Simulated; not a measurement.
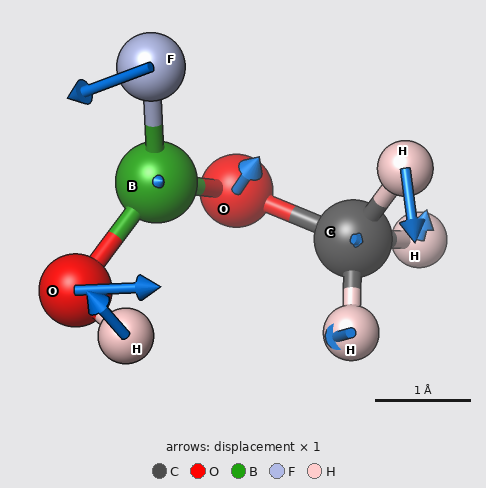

A relaxation of CH$_{4}$BFO$_{2}$. The starting structure is drawn; blue arrows show the displacements, at their true length. The two geometries are superimposed by the best rigid fit.

Style: ball-and-stick. Shown at a tilt.

The run was meant to prepare an end point of a later path (hydrogen shift) calculation, from a guessed geometry; whether the relaxed structure still is that end point isn't judged here.

Method: RKS r2SCANh-D4/6-31G* in the program.

The input:
```yaml
crystal:
  periodic: [false, false, false]
  atoms:
    - { symbol: C, position_ang: [-0.5813, 0.3911, -0.9712] }
    - { symbol: O, position_ang: [-1.0292, -0.0248, 0.287] }
    - { symbol: B, position_ang: [0.1438, -0.1821, 1.1088] }
    - { symbol: O, position_ang: [0.937, -1.4612, 1.1722] }
    - { symbol: F, position_ang: [0.6456, 0.9082, 1.9186] }
    - { symbol: H, position_ang: [-1.5383, 0.5782, -1.6087] }
    - { symbol: H, position_ang: [0.0504, -0.3014, -1.4976] }
    - { symbol: H, position_ang: [-0.0925, 1.4486, -0.9318] }
    - { symbol: H, position_ang: [1.5531, -1.4029, 0.5056] }
basis:
  gaussian: { orbitals: "6-31G*" }
hamiltonian:
  xc: r2scanh
  dispersion: d4
relax:
  f_tol: 0.02
  max_steps: 50
output:
  orbitals: {}
```

Command:
```bash
dft run input.yaml --threads 2 --pin off --max-ram 3072MiB --backend cpu --events-out ev --progress --plain --runs-dir out
```

Question: What happened in the run?

Answer: F5 moves most after the best rigid fit: 1.16 Å. By element the largest moves are F 1.16 Å, O 0.99 Å, H 0.82 Å, C 0.14 Å, B 0.11 Å. Among the contacts that change: B3–O4 1.506 → 1.363 Å, B3–F5 1.448 → 1.338 Å, O2–B3 1.441 → 1.349 Å, C1–H6 1.165 → 1.091 Å. Bond angles that change, for instance: C1–O2–B3 106.5° → 119.0°, H6–C1–H8 102.5° → 109.4°, B3–O4–H9 105.7° → 111.1°. Among other motions, groups turn about B3–O4 by about 90°, O2–B3 by about 90°. The energy falls by 1.966 eV in 27 accepted moves (31 points after the start). The largest force component goes from 4.6 to 0.01 eV/Å. The line search rejected the trial steps at points 12, 14, 17, 26 of the run, counted from 0. The forces were under the threshold at step 11 (counted from 0), but the run went on from there. Cost: 2.4 min on 2 threads of Arm Neoverse N1, on a shared host, peak memory 0.18 GiB.
